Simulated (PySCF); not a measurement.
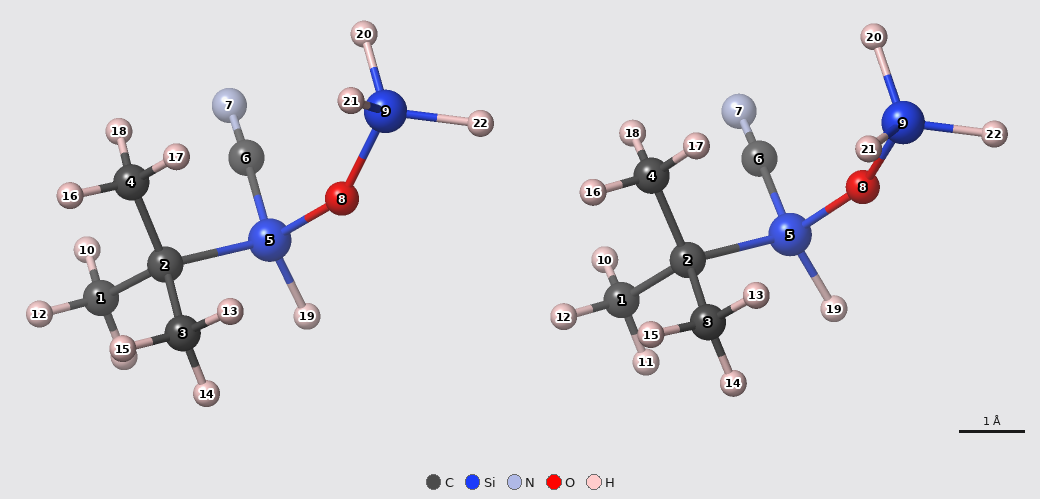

Two geometries of C$_{5}$H$_{13}$NOSi$_{2}$, drawn at one scale. One is the start of a relaxation, the other its converged end. A ball-and-stick model, seen from a free direction.

These are results of PBE0-D3(BJ)/def2-SVP geometry optimisation, gas phase in PySCF 2.14.0, density-fitted response routines, not measurements. 

Question: Which one is relaxed?

Answer: The left one is the relaxed one. The start comes from GFN2-xTB. Its atoms were then displaced at random by about 0.01 Å. The atom that moves furthest after the best rigid fit is H21 (0.76 Å). By element the largest moves are H 0.76 Å, N 0.31 Å, O 0.30 Å, Si 0.23 Å, C 0.22 Å. Near-neighbour distances that change, for instance: O8–Si9 1.600 → 1.663 Å, Si9–H22 1.433 → 1.489 Å, Si9–H20 1.449 → 1.492 Å, C1–H10 1.068 → 1.102 Å. Bond angles that change, for instance: Si5–O8–Si9 159.0° → 148.4°, O8–Si5–H19 105.3° → 109.3°, H20–Si9–H22 114.1° → 110.1°. Among other motions, groups turn about Si5–O8 by about 50°, O8–Si9 by about 35°. After 23 geometry steps the energy has fallen by 29.1 kJ/mol. The run took 6.4 min on 1 thread of AMD EPYC 9R14 (shared host).
